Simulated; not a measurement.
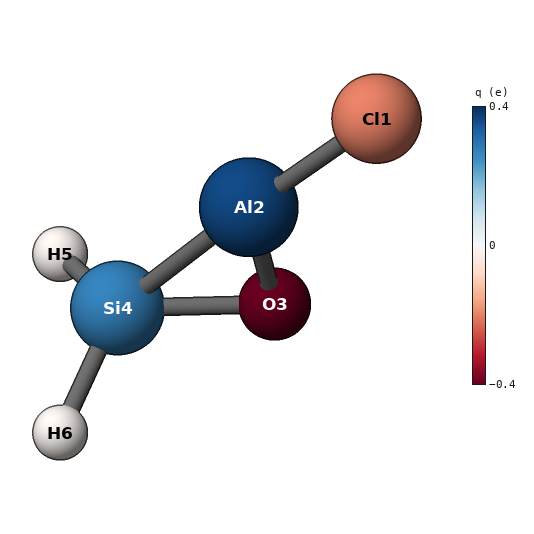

Atoms are coloured by their Mulliken charges. Computed geometry: PBE0-D4/def2-TZVP optimisation. No frequency run is at hand to confirm it as a minimum. Level of theory: RKS PBE0-D4/def2-TZVP.

List the Mulliken charges.

```tsv
atom	value (e)
Cl1	−0.20
Al2	0.36
O3	−0.40
Si4	0.27
H5	−0.02
H6	−0.02
```

Mulliken values depend strongly on the basis set and can even reverse the polarity of a bond.

The PBE0-D4/def2-TZVP run behind this (6 atoms in its input) took 23 s of wall time on 2 threads of Arm Neoverse V2. The host was shared, so the time is rough. The program was a development build.
